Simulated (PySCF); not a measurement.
## Run report: GeH2S, single-point calculation

- system: GeH2S
- method: QCISD(T)/STO-3G, RHF (PySCF 2.14.0)

A bond length was changed on purpose from its optimised value. The run did not end well.

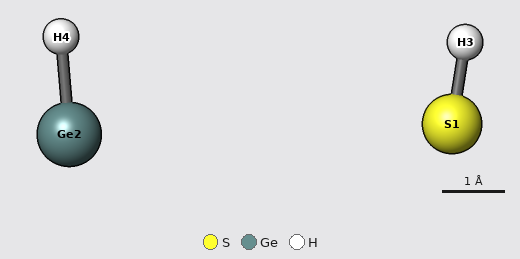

*The structure as given in the input (ball-and-stick view, seen on its broad side; atoms are numbered from 1 in the order of the input). Sticks mark near contacts.*

### The input (job.py)
```python
from pyscf import gto, scf, cc

mol = gto.M(
    atom='''
S    0.273827  -4.693294   2.099258
Ge  -0.841700   0.737900  -0.743600
H    1.496327  -4.453594   2.598758
H    0.561200   1.365900  -0.319400
''',
    basis='sto-3g',
    spin=0,
    verbose=3,
    max_memory=1860,
)

mf = scf.RHF(mol)
mf.conv_tol = 1e-10
mf.kernel()
if not mf.converged:
    mf = mf.newton().run(mf.mo_coeff, mf.mo_occ)

mycc = cc.QCISD(mf, frozen=14)
mycc.kernel()
e_t = mycc.qcisd_t()
etot = mycc.e_tot + e_t
print('E(%s) = %.9f' % ('QCISD(T)', etot))
```

Hardware: 1 thread of AMD EPYC (Zen 5), 16 GiB of memory available, shared host.

Launched with:
```bash
OMP_NUM_THREADS=1 python job.py
```

### Output
```
SCF not converged.
SCF energy = -2442.39345782817

WARN: HOMO 0.7009550933232305 > LUMO -0.9654812147092467 was found in the canonicalized orbitals.

converged SCF energy = -2442.67996233208
QCISD not converged
E(QCISD) = -2442.718319072556  E_corr = -0.0383567404747991
QCISD(T) correction = -3.31553899283684e-05
E(QCISD(T)) = -2442.718352228
```

### Outcome

```tsv
quantity	value
outcome	not converged
total energy	−2442.718352 hartree
SCF energy	−2442.679962 hartree
correlation energy	−0.038390 hartree
(T) correction	−0.000033 hartree
basis functions	29
T1 diagnostic	0.000
HOMO of the SCF reference	19.07 eV
LUMO of the SCF reference	−26.27 eV
wall time	0.68 s
peak memory	0.12 GiB
```

The run did not converge. Its last values are not results.
